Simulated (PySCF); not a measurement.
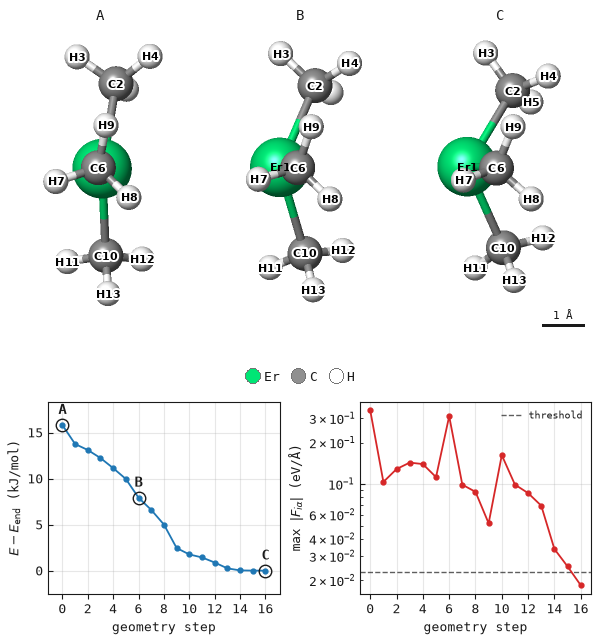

Frames of a relaxation of C₃H₉Er, marked on the history of the run. The picture is a ball-and-stick view, seen from a free direction.

The start is a saddle point found before, displaced along its imaginary mode.

Method: RKS BP86, Er lcecp-1-SVP with ECP57, C def2-SVP, H def2-SVP; non-relativistic Hamiltonian with scalar-relativistic core potentials; density fitting (PySCF 2.14.0). (symmetry kept (C3))

Question: What happens along the run?

Answer: Er1 moves most after the best rigid fit: 0.84 Å. Largest moves by element: Er 0.84 Å, H 0.57 Å, C 0.21 Å. Some distances before and after: Er1–C10 2.378 → 2.347 Å, C10–H11 1.131 → 1.117 Å. Bond angles that change, for instance: C2–Er1–C6 119.8° → 106.5°, Er1–C10–H11 110.9° → 114.7°, Er1–C10–H12 113.8° → 110.3°. The energy falls by 15.8 kJ/mol in 16 geometry steps. Largest force component: 0.34 eV/Å at the start, 0.018 eV/Å at the end. From step 0 to 6: Er1 moves most (0.54 Å), energy −7.89 kJ/mol. From step 6 to 16: H atoms move most (0.35 Å), energy −7.92 kJ/mol.

Cost: the PySCF run behind this (13 atoms in its input) needed 1.7 min (wall time) on 2 threads of Arm Neoverse V1. The host was shared with other jobs.
